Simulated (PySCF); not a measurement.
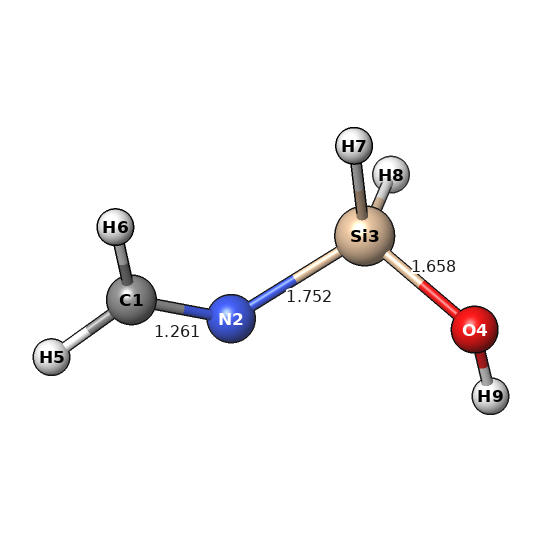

Bond lengths are marked in Å; every bond is drawn as one stick. The geometry was computed by an optimisation with PBE0-D3(BJ)/def2-SVP. No frequency run is at hand to confirm it as a minimum.

**Assign a bond order to each marked bond.**

C1–N2 double; N2–Si3 single; Si3–O4 single.

**Write the SMILES.**

C=N[SiH2]O

Timing: the PBE0-D3(BJ)/def2-SVP geometry optimisation behind this (9 atoms in its input) took 30 s on one thread of Arm Neoverse V1, with a peak memory of 0.35 GiB. The host was shared with other jobs.
